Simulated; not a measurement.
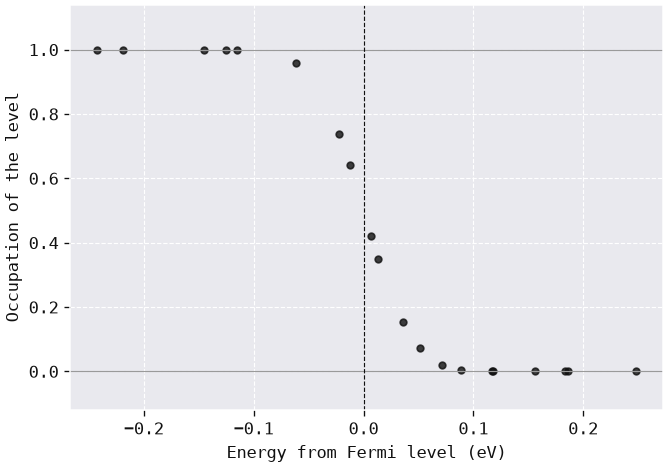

Occupations of the one-electron levels of the k mesh against their energy, from a run on Zn, space group Im-3m (No. 229), 1 atom in the cell, with the program.

### Name the smearing function and its width.

Gaussian smearing with a width of 0.05 eV. The occupations stay between 0 and 1 and die off fast, as an error function; the slope at the Fermi level is 1/(√π × width).

The run behind this took 3 s of wall time on one thread of Intel Xeon Platinum 8259CL (Skylake/Cascade Lake). The host was shared with other jobs. The program was a development build.
